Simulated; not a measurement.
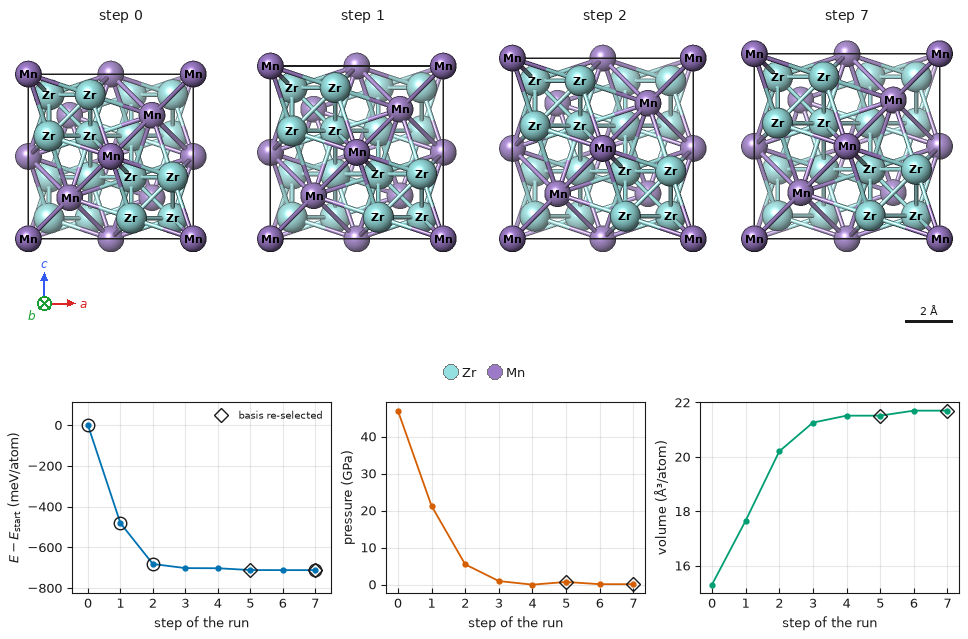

Frames of a relaxation of a crystal of Zr2Mn (built on the cubic Laves (C15)_227 type) (coarse preliminary run), marked on the history of the run. Style: ball-and-stick. Shown: the conventional cell (4 times the calculation's cell), along the b axis. Lengths and directions refer to the drawn axes.

Case: cubic Laves (C15) type (Fd-3m, No. 227).

Computed with an electronic-structure code, DFT PBE, scalar-relativistic, plane waves, PAW.

Input
```yaml
crystal:
  lattice:
    - [0.0, 3.5807714456, 3.5807714456]
    - [3.5807714456, 0.0, 3.5807714456]
    - [3.5807714456, 3.5807714456, 0.0]
  atoms:
    - { symbol: Zr, position: [0.625, 0.625, 0.625] }
    - { symbol: Zr, position: [0.125, 0.625, 0.625] }
    - { symbol: Zr, position: [0.625, 0.625, 0.125] }
    - { symbol: Zr, position: [0.625, 0.125, 0.625] }
    - { symbol: Mn, position: [0.0, 0.0, 0.0], spin: 3.25 }
    - { symbol: Mn, position: [0.25, 0.25, 0.25], spin: 3.25 }
basis:
  ecutwfc: 420
kpoints:
  mp_grid: { grid: [4, 4, 4] }
hamiltonian:
  xc: pbe
scf:
  occupations: { method: gaussian, width: 0.1 }
  lower_state_search: "off"
output:
  forces: true
  stress: true
  eigenvalues: true
  populations: true
magnetization:
  spin_polarized: true
relax:
  adjacent_minimum: "off"
  f_tol: 0.04
  max_steps: 70
  cell: { stress_tol: 0.4 }
```

Launched with:
```bash
dft run input.yaml --threads 1 --pin off --max-ram 2560MiB --backend cpu --events-out ev --progress --plain --runs-dir out
```

Question: Describe the path.

Answer: After 5 accepted moves (7 points after the start) the energy has fallen by 712 meV per atom. All forces vanish by symmetry, so only the cell relaxes. The pressure goes from 47.00 to 0.09 GPa. The SCF was repeated twice at an unchanged geometry on a basis and grid sized afresh for the cell, which shifted the energy by 8.9 meV per atom at most. The atoms keep their places relative to the cell (all moves are under 0.005 Å). The drawn cell changes as follows: a = b = c 7.162 → 8.046 Å (+12.3 %); the volume changes by +41.8 %. Among the contacts that change: Mn5–Mn6 3.101 → 3.484 Å, Zr1–Mn5 2.969 → 3.336 Å, Zr1–Zr2 2.532 → 2.845 Å. The space group stays Fd-3m (No. 227). From step 0 to 1: volume +15.3 %, energy −481 meV per atom. From step 1 to 2: volume +14.4 %, energy −201 meV per atom. From step 2 to 7: volume +7.4 %, energy −30.2 meV per atom.

```csv
step,"E − E(0), meV/atom","pressure, GPa","volume, Å³/atom",note
0,0.00,47.00,15.304,
1,-480.92,21.26,17.653,
2,-681.70,5.45,20.204,
3,-701.95,0.93,21.261,
4,-702.59,-0.03,21.515,
5,-711.45,0.69,21.515,"same geometry, new basis"
6,-711.86,0.09,21.700,
7,-711.90,0.09,21.700,"same geometry, new basis"
```

The PBE cell relaxation behind this (6 atoms in its input) needed 51 s of wall time on one thread of Intel Xeon Platinum 8488C (Sapphire Rapids), with a peak memory of 0.53 GiB. The host was shared with other jobs. The program was a development build.
